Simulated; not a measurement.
**The Cl-SiSi-Cl chair bilayer (AA) between two gates**

How do the bands of the Cl-SiSi-Cl chair bilayer (AA) follow a displacement field between two gates?

Program: an electronic-structure code. Level of theory: plane-wave DFT, r2SCAN-D4, built-in PAW, in the first sound run; inputs show where later runs differ. Results are calculated unless marked as measured.

**1. Set-up**

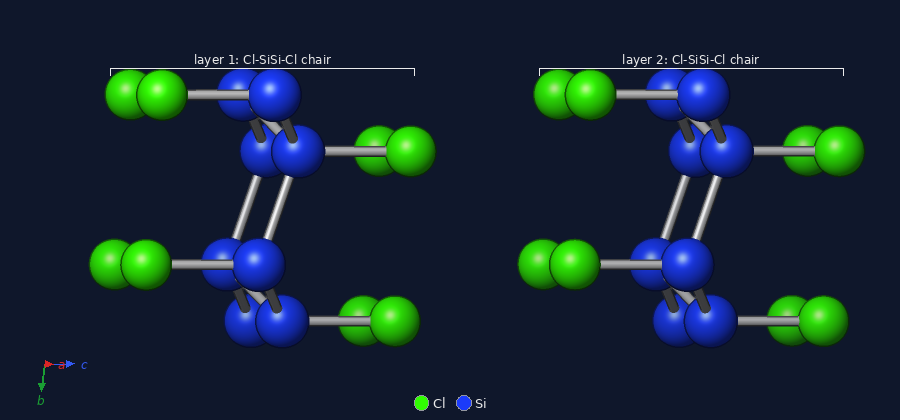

The starting structure, seen from the side, with the c axis across the page (chlorine green, silicon blue). 2×2×1 cells are drawn.

The cell holds 8 atoms: 4 Cl and 4 Si. Cell: a = 3.663 Å, b = 3.663 Å, c = 57.200 Å, α = 90.0°, β = 90.0°, γ = 120.0°. Regions: layer 1: Cl-SiSi-Cl chair, 4 atoms (2 Cl and 2 Si); layer 2: Cl-SiSi-Cl chair, 4 atoms (2 Cl and 2 Si). Vacuum lies along c.

Structure file:

```cif
data_structure
_symmetry_space_group_name_H-M 'P 1'
_symmetry_Int_Tables_number 1
_cell_length_a 3.6630
_cell_length_b 3.6630
_cell_length_c 57.2000
_cell_angle_alpha 90.000
_cell_angle_beta 90.000
_cell_angle_gamma 120.000
_cell_volume 664.66
loop_
_atom_site_label
_atom_site_type_symbol
_atom_site_fract_x
_atom_site_fract_y
_atom_site_fract_z
_atom_site_occupancy
Cl1 Cl 0.66667 0.33333 0.38549 1
Si2 Si 0.66667 0.33333 0.42273 1
Si3 Si 0.33333 0.66667 0.43566 1
Cl4 Cl 0.33333 0.66667 0.47290 1
Cl5 Cl 0.66667 0.33333 0.52710 1
Si6 Si 0.66667 0.33333 0.56434 1
Si7 Si 0.33333 0.66667 0.57727 1
Cl8 Cl 0.33333 0.66667 0.61451 1
```

**2. Relaxation**

The starting cell is a guess, so the in-plane lattice and the atoms are relaxed first, with the slab cut off from its images along the normal.

File input.yaml:

```yaml
crystal:
  lattice:
    - [3.663, 0.0, 0.0]
    - [-1.8315, 3.1722510541, 0.0]
    - [0.0, 0.0, 57.2000000015]
  atoms:
    - { symbol: Cl, position: [0.6666666667, 0.3333333333, 0.3854895105] }
    - { symbol: Si, position: [0.6666666667, 0.3333333333, 0.4227272727] }
    - { symbol: Si, position: [0.3333333333, 0.6666666667, 0.4356643357] }
    - { symbol: Cl, position: [0.3333333333, 0.6666666667, 0.4729020979] }
    - { symbol: Cl, position: [0.6666666667, 0.3333333333, 0.5270979021] }
    - { symbol: Si, position: [0.6666666667, 0.3333333333, 0.5643356643] }
    - { symbol: Si, position: [0.3333333333, 0.6666666667, 0.5772727273] }
    - { symbol: Cl, position: [0.3333333333, 0.6666666667, 0.6145104895] }
  periodic: [true, true, false]
kpoints:
  mp_grid: { grid: [12, 12, 1] }
hamiltonian:
  xc: r2scan
  dispersion: d4
scf:
  occupations: { method: fermi_dirac, width: 0.05 }
  convergence: { dr2_threshold: 1.0e-09 }
relax:
  f_tol: 0.004
  max_steps: 90
  cell: {}
output:
  write_potential: true
  write_density: true
  volumetric_format: npy
```

Started as:

```console
$ dft run input.yaml --threads 8 --pin off --max-ram 12288MiB --backend cpu --events-out ev --progress --plain --runs-dir out
```

Numbers of over 12 decimals in the logs are rounded to 6 here.

The program printed:

```text
Warning: relax.cell: scf.convergence.dr2_threshold = 1e-9 eV is looser than the 1.49922227856e-10 eV advised for a relaxation that steers and ends on the stress (1e-10 eV for each atom of the cell: 8, times the square of relax.cell.stress_2d_tol = 0.05 N/m over 23.1 Å (the atoms' height at the walk's start and 5 Å past either face), 2.165e-2 GPa, over a crystal's default 0.05). What an SCF threshold leaves in a stress goes as its square root, and in the free energy as the threshold itself, and one threshold admits the most on a small cell: [figures from the program's tests cut] Set scf.convergence.dr2_threshold to 1.49922227856e-10 eV or tighter. [rest of the remark cut]
Engine: dft, aarch64-unknown-linux-gnu
Pseudopotentials: kind: paw
Pseudopotential: Cl, paw, valence charge 7, recommended cutoff 500 eV (meta_gga), Cl.paw
Pseudopotential: Si, paw, valence charge 4, recommended cutoff 500 eV (meta_gga), Si.paw
Functional definition: r2SCAN
  parameter k0 = 0.174
  parameter k1 = 0.065
  parameter a1 = 4.9479
  exchange = r2scan_x(k0 = k0, k1 = k1, a1 = a1)
  correlation = r2scan_c
Crystal: 8 atoms, lattice volume = 664.661 Å³
Basis set: ecut = 500 eV, 17009 PW (Γ), exchange–correlation on 108×108×1728 points (64 copies of the dense FFT grid, shifted against one another)
Bands: 30, of which v1, the nominal top of the filled ones, is band 22 counted from 1 (21 counted from 0)
Symmetry: 12 space group operations
Space group: P-3m1 (ITA 164), of the structure as read, at distance tolerance 8.7e-5 Å
k-points: 19 of 144
Non-local potential: Cl, projectors of the file, l = 0: 2, l = 1: 2, l = 2: 2
Non-local potential: Si, projectors of the file, l = 0: 2, l = 1: 2, l = 2: 2
PAW form: soft (Blöchl's): semilocal exchange-correlation on the pseudo side does not see the compensation charge
PAW frozen core: Cl, regenerated for the run's functional (the file was generated under x = pbe(κ = 0.804, μ = 0.219515), c = pbe(β = 0.066725))
PAW frozen core: Si, regenerated for the run's functional (the file was generated under x = pbe(κ = 0.804, μ = 0.219515), c = pbe(β = 0.066725))
PAW one-centre angular grid: Cl, 302 points (default); XC on 160 Gauss nodes
PAW one-centre angular grid: Si, 302 points (default); XC on 160 Gauss nodes
Initial density: superposition of atomic densities (neutral atoms: chi_scale 0, normalization atom), corrected by the library's trained network
Initial wavefunctions: pseudopotential atomic-orbital guess
Functional: x = r2scan, c = r2scan; τ floored in thin density (d = 2e-4 eV/Å³)
SCF iter   1: F=—  HF=-6896.381808 eV  |F-HF|=—  |Δ(HF+E_count)|=         —  Δρ=2.82e-3  dr2=3.86e-2  dr2_τ=8.38e-2  ethr=1.77e-3  ⟨swp⟩=15.7  Hψ=5097  notcnv=0  defer=6
preconditioner: auto → Resta (q_TF=auto, 1.735 Å⁻¹)  ε∞=1.8  [insulator: Δε(μ)=1.039 eV  Ē_g=10.783 eV  σ=0.050 eV  W_gap=1.00  n_scr=30 (ndim 8)  ℏωp=9.6 eV  f_vac=0.708  D(μ)=0.00/eV (n_scr^D=0)  ε∞_Penn≈1.8  vacuum switching on, ρ_ref=8.4e-3 e/Å³]
SCF iter   2: F=—  HF=-6896.469142 eV  |F-HF|=—  |Δ(HF+E_count)|=   8.73e-2  Δρ=1.62e-3  dr2=1.20e-2  dr2_τ=2.08e-4  ethr=8.78e-5  ⟨swp⟩=4.5  Hψ=1629  notcnv=0  defer=46
SCF iter   3: F=—  HF=-6896.472093 eV  |F-HF|=—  |Δ(HF+E_count)|=   2.95e-3  Δρ=6.25e-4  dr2=1.59e-2  dr2_τ=2.72e-4  ethr=2.73e-5  ⟨swp⟩=3.7  Hψ=1131  notcnv=0  defer=46
SCF iter   4: F=—  HF=-6896.469920 eV  |F-HF|=—  |Δ(HF+E_count)|=   2.17e-3  Δρ=1.39e-4  dr2=5.31e-4  dr2_τ=3.10e-5  ethr=2.73e-5  ⟨swp⟩=2.8  Hψ=754  notcnv=0  defer=46
SCF iter   5: F=—  HF=-6896.469853 eV  |F-HF|=—  |Δ(HF+E_count)|=   6.70e-5  Δρ=4.02e-5  dr2=1.16e-5  dr2_τ=2.09e-7  ethr=1.21e-6  ⟨swp⟩=2.9  Hψ=987  notcnv=0  defer=46
SCF iter   6: F=—  HF=-6896.469869 eV  |F-HF|=—  |Δ(HF+E_count)|=   1.56e-5  Δρ=1.20e-5  dr2=1.93e-6  dr2_τ=9.60e-8  ethr=2.63e-8  ⟨swp⟩=3.3  Hψ=1226  notcnv=0  defer=46
SCF iter   7: F=—  HF=-6896.470020 eV  |F-HF|=—  |Δ(HF+E_count)|=   1.52e-4  Δρ=4.30e-6  dr2=1.47e-7  dr2_τ=5.51e-9  ethr=4.39e-9  ⟨swp⟩=2.4  Hψ=993  notcnv=0  defer=46
SCF iter   8: F=—  HF=-6896.470021 eV  |F-HF|=—  |Δ(HF+E_count)|=   1.74e-7  Δρ=1.10e-6  dr2=1.69e-8  dr2_τ=1.12e-9  ethr=3.34e-10  ⟨swp⟩=2.9  Hψ=1137  notcnv=0  defer=46
SCF iter   9: F=—  HF=-6896.470021 eV  |F-HF|=—  |Δ(HF+E_count)|=   5.54e-9  Δρ=4.60e-7  dr2=4.41e-9  dr2_τ=2.42e-10  ethr=3.83e-11  ⟨swp⟩=3.2  Hψ=1158  notcnv=0  defer=46
SCF iter  10: F=-6896.470021 eV  HF=-6896.470021 eV  |F-HF|=4.66e-10  |Δ(HF+E_count)|=  6.45e-10  Δρ=1.19e-7  dr2=9.46e-11  dr2_τ=8.61e-12  ethr=2.27e-12  ⟨swp⟩=9.2  Hψ=4761  notcnv=0
SCF 1 converged in 10 iterations: F = -6896.470021 eV  dr2 = 9.46e-11
  greatest PAW one-centre occupation: 0.933 electrons in one spin orbital (limit 2), on the Cl atom at site 4 (counted from 0), in its partial waves of l = 0
relax step   1: F+E_penalty+E_count = -6896.47002062 eV  Δ(F+E_penalty+E_count) = +0.000e0 eV  max|allowed force component| = 1.773e0 eV/Å  Δτ_max = 0.0000 Å  P = +14.515 N/m  Ω = 664.661 Å³  fix = [c, alpha, beta]  reactions: c +0.000 N/m  (10 SCF iters, accepted)
Crystal: 8 atoms, lattice volume = 728.622 Å³
Basis set: ecut = 500 eV, 18227 PW (Γ), exchange–correlation on 108×108×1728 points (64 copies of the dense FFT grid, shifted against one another)
Initial density: handed on by an earlier stage of this run
Initial wavefunctions: those handed on with the density
iter 1 solved again at ethr=7.52e-4 eV; its pass at ethr=3.10e-3 eV (dr2=3.31e-1 eV) is discarded
SCF iter   1: F=—  HF=-6896.419063 eV  |F-HF|=—  |Δ(HF+E_count)|=         —  Δρ=7.24e-3  dr2=3.39e-1  dr2_τ=9.18e-1  ethr=7.52e-4  ⟨swp⟩=2.2  Hψ=5018  notcnv=0
preconditioner: auto → Resta (q_TF=auto, 1.709 Å⁻¹)  ε∞=1.7  [insulator: Δε(μ)=1.415 eV  Ē_g=10.931 eV  σ=0.050 eV  W_gap=1.00  n_scr=30 (ndim 8)  ℏωp=9.1 eV  f_vac=0.720  D(μ)=0.00/eV (n_scr^D=0)  ε∞_Penn≈1.7  vacuum switching on, ρ_ref=8.7e-3 e/Å³]
SCF iter   2: F=—  HF=-6897.126160 eV  |F-HF|=—  |Δ(HF+E_count)|=   7.07e-1  Δρ=3.16e-3  dr2=1.09e-1  dr2_τ=2.84e-3  ethr=7.52e-4  ⟨swp⟩=4.2  Hψ=1360  notcnv=0
SCF iter   3: F=—  HF=-6897.123968 eV  |F-HF|=—  |Δ(HF+E_count)|=   2.19e-3  Δρ=2.34e-3  dr2=5.67e-2  dr2_τ=1.21e-3  ethr=2.47e-4  ⟨swp⟩=5.5  Hψ=1285  notcnv=0  defer=8
SCF iter   4: F=—  HF=-6897.121194 eV  |F-HF|=—  |Δ(HF+E_count)|=   2.77e-3  Δρ=4.51e-4  dr2=1.47e-3  dr2_τ=3.78e-4  ethr=1.29e-4  ⟨swp⟩=4.4  Hψ=1283  notcnv=0  defer=24
SCF iter   5: F=—  HF=-6897.121518 eV  |F-HF|=—  |Δ(HF+E_count)|=   3.24e-4  Δρ=1.81e-4  dr2=2.52e-4  dr2_τ=1.01e-5  ethr=3.34e-6  ⟨swp⟩=3.3  Hψ=1235  notcnv=0  defer=24
[...]
SCF iter  10: F=-6897.203215 eV  HF=-6897.203215 eV  |F-HF|=1.39e-10  |Δ(HF+E_count)|=  2.01e-10  Δρ=8.97e-8  dr2=4.66e-11  dr2_τ=3.50e-12  ethr=2.27e-12  ⟨swp⟩=10.5  Hψ=4302  notcnv=0
SCF 3 converged in 10 iterations: F = -6897.203215 eV  dr2 = 4.66e-11
relax step   3: F+E_penalty+E_count = -6897.20321531 eV  Δ(F+E_penalty+E_count) = -8.148e-2 eV  max|allowed force component| = 2.140e-1 eV/Å  Δτ_max = 0.1634 Å  P = +0.129 N/m  Ω = 744.663 Å³  energy of the carried Pulay correction = -1.353e-3 eV  fix = [c, alpha, beta]  reactions: c +0.000 N/m  (10 SCF iters, accepted)
[...]
relax step   4: F+E_penalty+E_count = -6897.21493070 eV  Δ(F+E_penalty+E_count) = -1.172e-2 eV  max|allowed force component| = 3.389e-2 eV/Å  Δτ_max = 0.0983 Å  P = +0.016 N/m  Ω = 748.449 Å³  energy of the carried Pulay correction = -1.412e-3 eV  fix = [c, alpha, beta]  reactions: c +0.000 N/m  (10 SCF iters, accepted)
[...]
relax step   5: F+E_penalty+E_count = -6897.21556672 eV  Δ(F+E_penalty+E_count) = -6.360e-4 eV  max|allowed force component| = 1.233e-2 eV/Å  Δτ_max = 0.0317 Å  P = +0.036 N/m  Ω = 748.603 Å³  energy of the carried Pulay correction = -1.414e-3 eV  fix = [c, alpha, beta]  reactions: c +0.000 N/m  (9 SCF iters, accepted)
[...]
relax step   6: F+E_penalty+E_count = -6897.21558871 eV  Δ(F+E_penalty+E_count) = -2.199e-5 eV  max|allowed force component| = 3.064e-3 eV/Å  Δτ_max = 0.0041 Å  P = +0.013 N/m  Ω = 748.745 Å³  energy of the carried Pulay correction = -1.416e-3 eV  fix = [c, alpha, beta]  reactions: c +0.000 N/m  (8 SCF iters, accepted)
Basis set: ecut = 500 eV, 18947 PW (Γ), exchange–correlation on 120×120×1728 points (64 copies of the dense FFT grid, shifted against one another)
Initial wavefunctions: pseudopotential atomic-orbital guess (no wavefunctions were taken with the density)
iter 1 solved again at ethr=9.75e-7 eV; its pass at ethr=3.10e-3 eV (dr2=4.29e-4 eV) is discarded
SCF iter   1: F=—  HF=-6897.216469 eV  |F-HF|=—  |Δ(HF+E_count)|=         —  Δρ=5.98e-5  dr2=2.17e-6  dr2_τ=8.74e-6  ethr=9.75e-7  ⟨swp⟩=4.3  Hψ=6869  notcnv=0
SCF iter   2: F=—  HF=-6897.216879 eV  |F-HF|=—  |Δ(HF+E_count)|=   4.10e-4  Δρ=3.07e-5  dr2=5.74e-7  dr2_τ=1.67e-6  ethr=4.93e-9  ⟨swp⟩=3.7  Hψ=1529  notcnv=0
SCF iter   3: F=—  HF=-6897.216988 eV  |F-HF|=—  |Δ(HF+E_count)|=   1.09e-4  Δρ=3.04e-6  dr2=6.65e-8  dr2_τ=1.05e-8  ethr=1.30e-9  ⟨swp⟩=2.2  Hψ=1013  notcnv=0
SCF iter   4: F=—  HF=-6897.216988 eV  |F-HF|=—  |Δ(HF+E_count)|=   2.04e-7  Δρ=7.96e-7  dr2=7.45e-9  dr2_τ=5.54e-10  ethr=1.51e-10  ⟨swp⟩=3.2  Hψ=1285  notcnv=0
SCF iter   5: F=—  HF=-6897.216988 eV  |F-HF|=—  |Δ(HF+E_count)|=   2.12e-9  Δρ=4.17e-7  dr2=1.58e-9  dr2_τ=2.00e-10  ethr=1.69e-11  ⟨swp⟩=2.2  Hψ=865  notcnv=0
SCF iter   6: F=-6897.216988 eV  HF=-6897.216988 eV  |F-HF|=9.00e-9  |Δ(HF+E_count)|=   1.94e-8  Δρ=1.79e-7  dr2=1.50e-10  dr2_τ=4.91e-11  ethr=2.27e-12  ⟨swp⟩=14.6  Hψ=4582  notcnv=0
SCF 7 converged in 6 iterations: F = -6897.216988 eV  dr2 = 1.50e-10
relax step   7: F+E_penalty+E_count = -6897.21698803 eV  Δ(F+E_penalty+E_count) = -1.399e-3 eV  max|allowed force component| = 2.986e-3 eV/Å  Δτ_max = 0.0000 Å  P = +0.015 N/m  Ω = 748.745 Å³  fix = [c, alpha, beta]  reactions: c +0.000 N/m  stress off target by 1.45e-2 N/m on what of the cell is left free  SCF on the basis re-selected at this cell (its energy is not comparable with the rows above)  (6 SCF iters)
basis re-selected at this cell: Δ(F+E_penalty+E_count) = -1.399e-3 eV, ΔP = +0.001 N/m vs the last step (what re-selecting the basis moved, of the pressure what is left beyond the Pulay correction that the steps carried, after the strain that the cell walked since its last selection, with what the two solves' SCF thresholds leave and, on support functions, any second-order correction that the steps lacked; it is no measure of the basis error at this ecutwfc). The dense FFT grid was sized anew with the basis: this SCF ran on 30×30×432 points, the steps before it on 27×27×432, so part of this shift can come from that change (see relax.cell in the input reference). [rest of the remark cut]
WARN: The output density's exchange-correlation potential varies sharply where the density is thin. Do not read a vacuum level from v_tot or v_xc, or from such a field of the output density. On a cell that repeats whose density bears no net charge and no dipole along the vacuum's axis use v_es (v_loc + v_h of the components); under efield.dipole_correction with no amplitude use v_es + v_field, which holds any externa [...]
SCF converged after 6 iterations
Free energy (F): -6897.216988 eV
Harris-Foulkes:  -6897.216988 eV  (|F-HF|=9.00e-9)
Internal energy: -6897.216988 eV  (E = F + TS)
E sigma→0 (E₀):  -6897.216988 eV
Entropy (-TS):   -0.000000 eV (-0.000 meV/atom)
Fermi energy:    -5.187089 eV
--- Per-component energies (eV) ---
  E_band       = -548.976216
  E_kinetic    = 805.943025
  E_local      = -125169.557295  (includes V_loc(G=0)·N_el)
  E_nonlocal   = 212.100769
  E_hartree    = 62146.669377
  E_xc         = -621.314201
  E_vxc        = -737.695394  (∫ρ·V_xc dr)
  E_paw        = -4743.465805  (= ΣΔE_a)
  E_vpaw       = 9.515249  (= ΣTr[D̂ρ^β])
  E_aug_tail   = 0.000169  (compensation charges beyond the density's cutoff)
  E_vtau       = 37.376661  (kinetic-family band-sum trace: ∫τ·v_τ [+ j·A + Jᵃ·Aᵃ] dr)
  E_ewald      = 60473.860142
  E_disp       = -0.601811  (pairwise vdW)
  E_core_change = -0.851359  (= ΣΔE_core)
  E_smearing   = -0.000000  (= −TS)
  E_closure    = -0.000000  (closes the sum)
  Σ components = -6897.216988   (vs F -6897.216988, Δ=0.00e0)
--- Forces (eV/Å), atoms counted from 1 ---
  atom   1  Cl    -0.00000000    -0.00000000    -0.00208966
  atom   2  Si     0.00000000     0.00000000     0.00298556
  atom   3  Si    -0.00000000    -0.00000000    -0.00246666
  atom   4  Cl     0.00000000     0.00000000     0.00107713
  atom   5  Cl    -0.00000000    -0.00000000    -0.00107713
  atom   6  Si     0.00000000     0.00000000     0.00246666
  atom   7  Si     0.00000000    -0.00000000    -0.00298556
  atom   8  Cl     0.00000000     0.00000000     0.00208966
  max |Σ_I F_I| component: 2.31e-18 eV/Å
--- 2D stress c σ (N/m, compression-positive) ---
        0.014542       0.000000       0.000000
        0.000000       0.014542       0.000000
        0.000000       0.000000       0.000000
  P = ½ c Tr σ = 0.0145 N/m
--- Band table (eV; the first three rows and the last of 19) ---
  k-point 0: bands = [... 18 lower, -5.9681, -5.9681, -5.9441, -5.9441, -4.4968, -4.3726, -2.1856, -2.1856, ... 4 higher]
  k-point 1: bands = [... 18 lower, -6.4567, -6.4381, -6.0865, -6.0582, -4.2149, -4.0550, -2.3211, -2.2525, ... 4 higher]
  k-point 2: bands = [... 18 lower, -7.2889, -7.2627, -6.3498, -6.3103, -3.8568, -3.7167, -2.6110, -2.4794, ... 4 higher]
  k-point 18: bands = [... 18 lower, -8.8159, -8.8159, -8.2041, -8.0458, -1.6601, -1.6601, -1.4362, -1.4362, ... 4 higher]
  the weakly bound empty levels are not read free of the cell's end (no_gap_told)
--- Relaxed structure (6 steps of the walk, 6 accepted, 1 SCFs on fresh bases) ---
  F+E_penalty+E_count = -6897.21698803 eV   max|allowed force component| = 2.986e-3 eV/Å   (the final SCF, on the basis selected at the relaxed cell)
  cell:  # Å, volume = 748.7449 Å³
    - [3.887797, 0.0, 0]
    - [-1.943899, 3.366931, 0]
    - [0, 0, 57.2000000015]
  atoms:
    - { symbol: Cl, position: [0.666667, 0.333333, 0.389744] }
    - { symbol: Si, position: [0.666667, 0.333333, 0.425823] }
    - { symbol: Si, position: [0.333333, 0.666667, 0.438632] }
    - { symbol: Cl, position: [0.333333, 0.666667, 0.474719] }
    - { symbol: Cl, position: [0.666667, 0.333333, 0.525281] }
    - { symbol: Si, position: [0.666667, 0.333333, 0.561368] }
    - { symbol: Si, position: [0.333333, 0.666667, 0.574177] }
    - { symbol: Cl, position: [0.333333, 0.666667, 0.610256] }
```

The job ended after 57 s (8 threads of Arm Neoverse V2, shared host; peak memory 3.4 GiB).

The steps of the relaxation:

| step | energy less that of the first step (eV) | largest force component (eV/Å) | volume (Å³) |
| --- | --- | --- | --- |
| 1 | 0.0000 | 1.7735 | 664.66 |
| 2 | -0.6517 | 0.7892 | 728.62 |
| 3 | -0.7332 | 0.2140 | 744.66 |
| 4 | -0.7449 | 0.0339 | 748.45 |
| 5 | -0.7455 | 0.0123 | 748.60 |
| 6 | -0.7456 | 0.0031 | 748.74 |
| 7* | -0.7470 | 0.0030 | 748.74 |

Relaxation steps marked * repeat the geometry before them on a plane-wave basis chosen anew for their cell, so energy and pressure can jump there.

The run keeps the 12 symmetry operations that it works with, so distortions that break them were not tested.

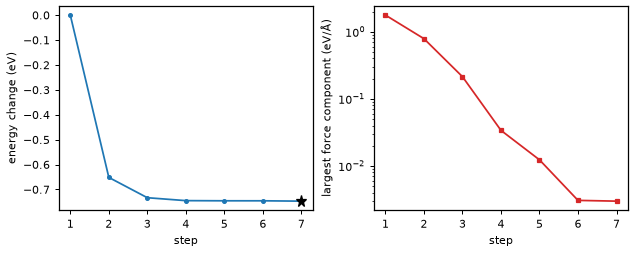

Energy and largest force along the relaxation. Stars mark steps on a basis chosen anew.

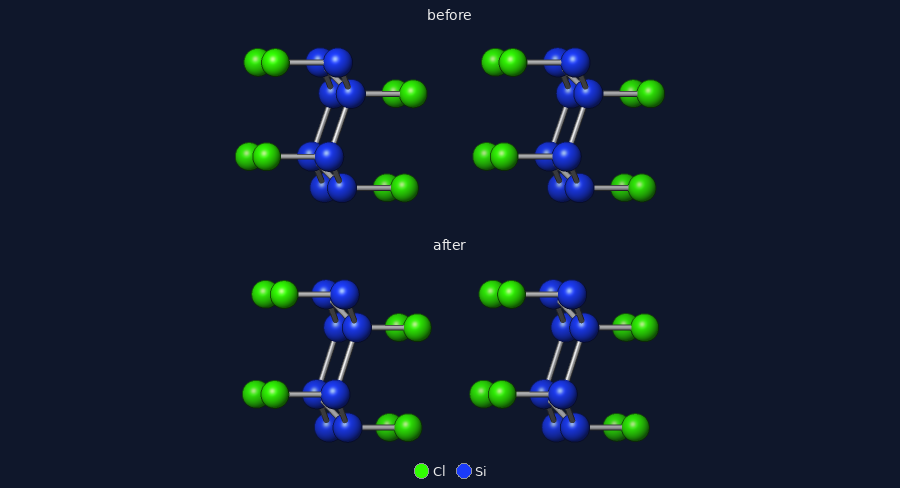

The structure before and after the relaxation, drawn at the same scale.

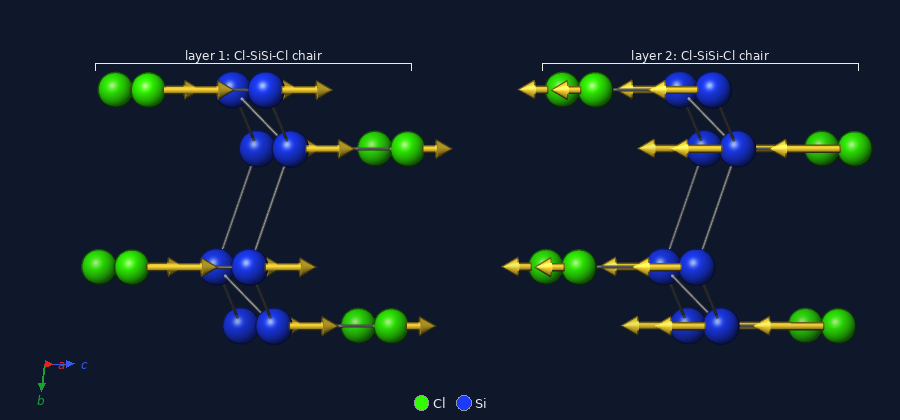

Displacements in the relaxation, exaggerated, measured against the changing cell; the longest in the cell stands for 0.24 Å. 2×2×1 cells are drawn.

| cell as run | before | after | change |
| --- | --- | --- | --- |
| a (Å) | 3.663 | 3.888 | +6.1 % |
| b (Å) | 3.663 | 3.888 | +6.1 % |

The atoms that moved most (Å, along periodic axes as changes of fractional coordinates times the final cell, across vacuum about the mean position):

| atom | dx | dy | dz | length |
| --- | --- | --- | --- | --- |
| Cl8 | 0.000 | 0.000 | -0.243 | 0.243 |
| Cl1 | 0.000 | 0.000 | 0.243 | 0.243 |
| Si2 | 0.000 | 0.000 | 0.177 | 0.177 |
| Si7 | 0.000 | 0.000 | -0.177 | 0.177 |
| Si3 | 0.000 | 0.000 | 0.170 | 0.170 |
| Si6 | 0.000 | 0.000 | -0.170 | 0.170 |
| Cl5 | 0.000 | 0.000 | -0.104 | 0.104 |
| Cl4 | 0.000 | 0.000 | 0.104 | 0.104 |

The lattice constant a goes from 3.663 to 3.888 Å.

(Continued in part 2 of 4.)

[Logs are printed without paths, hosts, clocks, repeated set-up lines and the standing remarks that a program may print on its own settings, such as how far it seeks lower states.]

[Hosts, paths, dates, database ids (printed as entryN), source tags and the programs' standing remarks are cut or masked in the printed files.]

[Maps of the electrostatic potential energy from the program leave out the sawtooth potential of an applied field or a dipole correction, so their vacuum need not be flat; planar profiles and work functions include it.]
